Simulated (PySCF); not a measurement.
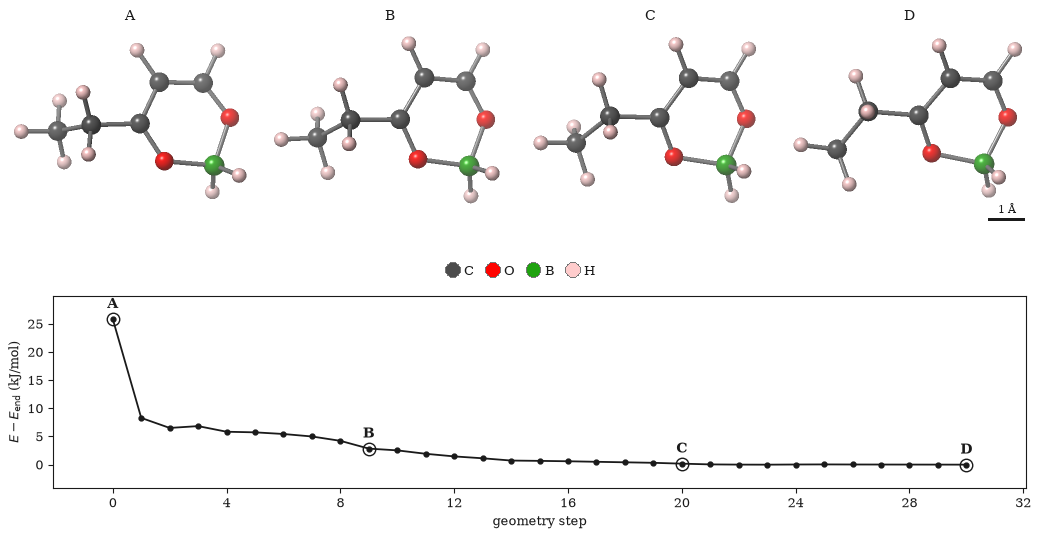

Frames of a relaxation of C$_{5}$H$_{9}$BO$_{2}$, marked on the history of the run. Style: ball-and-stick. Shown at a tilt.

The start comes from GFN2-xTB. Its atoms were then displaced at random by about 0.01 Å.

These are results of PBE0-D3(BJ)/def2-SVP geometry optimisation, gas phase (PySCF 2.14.0, density-fitted response routines), not measurements. 

Describe the path.

Answer. After 30 geometry steps the energy has fallen by 25.8 kJ/mol. The largest move after the best rigid fit is that of an H atom, 1.38 Å. By element the largest moves are H 1.38 Å, O 0.93 Å, C 0.64 Å, B 0.52 Å. Some distances before and after: B–H 1.174 → 1.225 Å, C–C 1.347 → 1.388 Å, C–H 1.063 → 1.099 Å, C–H 1.116 → 1.089 Å. Bond angles that change, for instance: C–C–C 108.9° → 114.8°, H–C–H 110.0° → 104.9°, C–O–B 124.0° → 119.9°. Among other motions, torsion angles change about C–C by about 85°. From step 0 to 9: an H atom moves most (0.64 Å), energy −23.0 kJ/mol. From step 9 to 20: an H atom moves most (0.39 Å), energy −2.67 kJ/mol. From step 20 to 30: H atoms move most (0.59 Å), energy −0.18 kJ/mol.

Run time: the PBE0-D3(BJ)/def2-SVP geometry optimisation behind this (17 atoms in its input) took 4.8 min of wall time on one thread of Arm Neoverse V2, with a peak memory of 0.64 GiB. The host was shared with other jobs.
